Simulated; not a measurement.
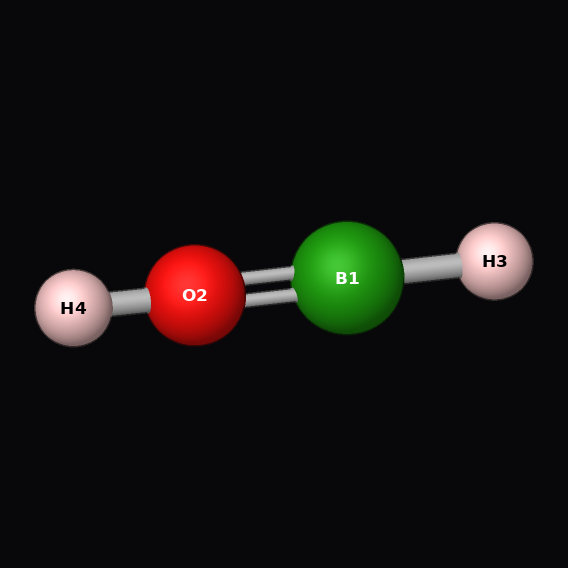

The questions are on Mulliken charges. Charge +1, singlet. The geometry was computed by an optimisation with PBE0-D4/def2-TZVP. No frequency run is at hand to confirm it as a minimum. Level of theory: RKS PBE0-D4/def2-TZVP.

> Which atom carries the highest charge (most positive or least negative)?

H4 (0.47 e).

> And the lowest?

O2 (−0.04 e).

Give the Mulliken charges atom by atom.

| atom | value (e) |
| --- | --- |
| B1 | 0.33 |
| O2 | −0.04 |
| H3 | 0.24 |
| H4 | 0.47 |

Mulliken values depend strongly on the basis set and can even reverse the polarity of a bond.

The PBE0-D4/def2-TZVP relaxation behind this (4 atoms in its input) took 2.3 s of wall time on 2 threads of Arm Neoverse V1. The host was shared, so the time is rough. The program was a development build.
